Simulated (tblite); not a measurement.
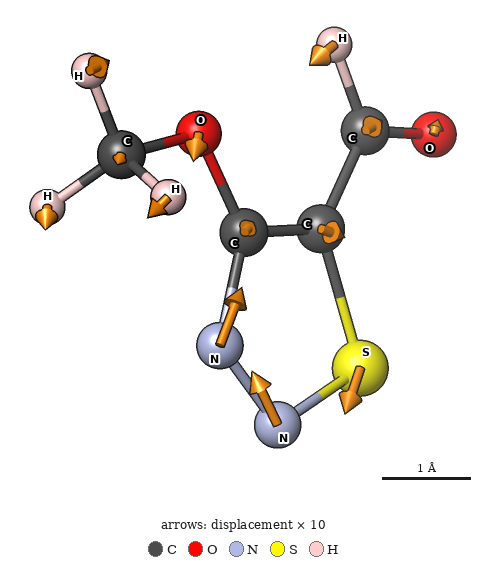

This is a relaxation of C4H4N2O2S. The starting structure is drawn; orange arrows show the displacements, magnified 10 times. The two geometries are superimposed by the best rigid fit.

Style: ball-and-stick. Shown from a free direction.

Theory: GFN2-xTB geometry optimisation, gas phase (tblite). 

Q: What did the optimiser do to the structure, and how much energy did it gain?

A: Over 23 geometry steps the energy falls by 0.274 eV. An N atom moves most after the best rigid fit: 0.078 Å. By element the largest moves are N 0.078 Å, S 0.065 Å, H 0.049 Å, C 0.041 Å, O 0.040 Å. Among the contacts that change: C–N 1.399 → 1.343 Å, N–N 1.316 → 1.268 Å, N–S 1.677 → 1.632 Å, C–O 1.231 → 1.205 Å. Bond angles that change, for instance: O–C–H 118.2° → 122.3°, C–C–H 115.9° → 112.2°, O–C–C 120.2° → 123.9°.
